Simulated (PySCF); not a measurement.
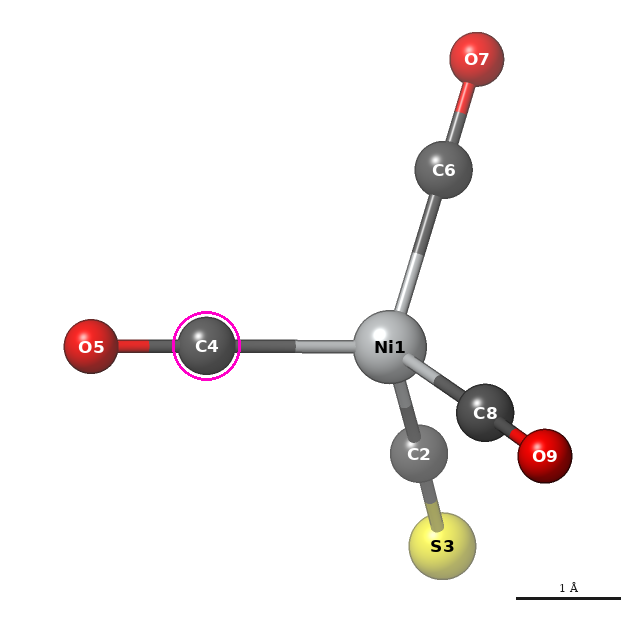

Orthographic view. Distant atoms are faded towards the background colour. The species is neutral and a spin singlet. Computed geometry: PBE0-D3(BJ)/def2-SVP optimisation. No frequency run is at hand to confirm it as a minimum.

Name the neighbours of the circled atom.

Answer. The circled atom is C4; it is bonded to Ni1, O5.

Which atom is nearest the viewer?

Answer. O9, 2.3 Å in front of the mean position.

What is the shortest path along bonds from the circled atom to O7?

Answer. C4–Ni1–C6–O7, 3 bonds; through space the two are 3.92 Å apart.

Which atom is farthest from the viewer?

Answer. S3, 2.6 Å behind the mean position.

Timing: the PBE0-D3(BJ)/def2-SVP geometry optimisation behind this needed 2.3 min (wall time) on one thread of Arm Neoverse V1. Shared host.
